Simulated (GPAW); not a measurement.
# Where the electrons go in AgI

AgI in the cubic space group Fm3̄m, a = 6.182 Å. The map shows the electron density less that of free, spherical, neutral atoms set at the same places, in a plane through an I atom and its nearest Ag neighbour. It comes from a density by PBE in GPAW (a 450 eV cutoff and 5 × 5 × 5 k-points). The cell and the atoms were relaxed with PBE first. Red marks more electrons than in the free atoms, blue fewer; grey discs hide the 0.65 Å about each nucleus in or near the plane.

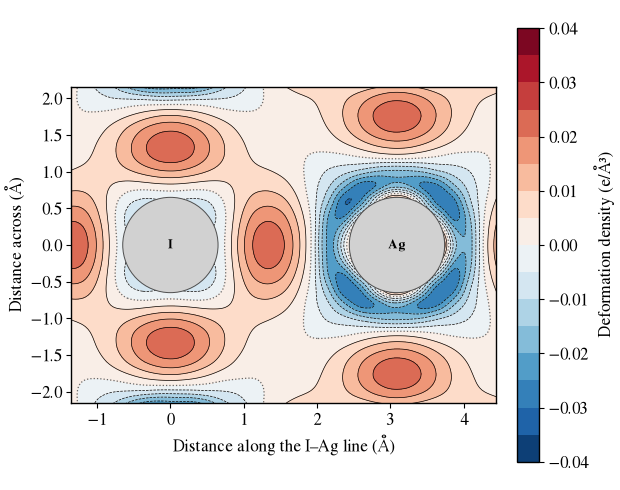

I and Ag are 3.09 Å apart. Halfway between them the deformation density is 0.022 e/Å³. Summed over the region nearest to each atom, the charges are I −0.13 e and Ag +0.13 e (positive: electrons lost). Charges counted in this way are much smaller than oxidation numbers. The structure is taken as given: this run doesn't tell whether it is the form that the compound takes at room conditions.

Unless a measurement is named, the values are calculated.

Cost of the run (GPAW, SCF and density, PBE, AgI, 2 atoms, k-mesh 5×5×5, cutoff 450 eV): 4 s of wall time on 4 MPI ranks of Arm Neoverse V2, shared host.
